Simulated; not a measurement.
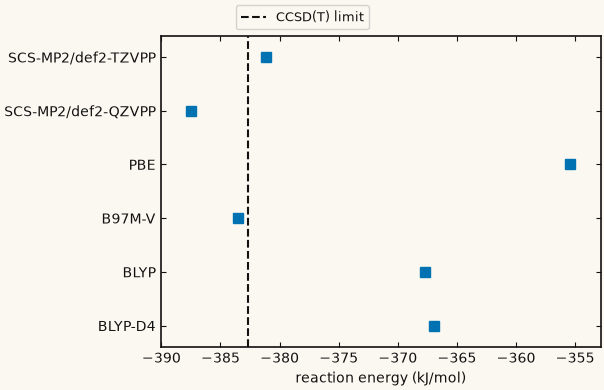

Electronic reaction energy of C₂H₈O₂Si (OC(O)C[SiH3]) → C₂H₈O₂Si (C[Si](C)(O)O) (SMILES in brackets) at several levels (functionals in def2-TZVPP unless a basis is named), isolated molecules at PBE0-D4 triple-zeta geometries, minima by their frequencies, no zero-point or thermal terms. The line is frozen-core CCSD(T) at the basis limit (MP2 extrapolated from triple and quadruple zeta, plus CCSD(T) less MP2 in a smaller set). No dispersion term is added to PBE and BLYP. The distance of SCS-MP2/def2-TZVPP and SCS-MP2/def2-QZVPP to the limit includes basis error. The limit lies 8.8 kJ/mol from CCSD(T)/def2-TZVPP, so the line itself is uncertain by a part of that.

Which level comes closest to the line (CCSD(T) limit), and which misses most?

Closest B97M-V (−383.5 kJ/mol), against −382.7 kJ/mol; farthest PBE (−355.4 kJ/mol).

What range do the values span, the line included?

From −387.5 kJ/mol (SCS-MP2/def2-QZVPP) to −355.4 kJ/mol (PBE).

Known limits of this run: one conformer of each flexible molecule.
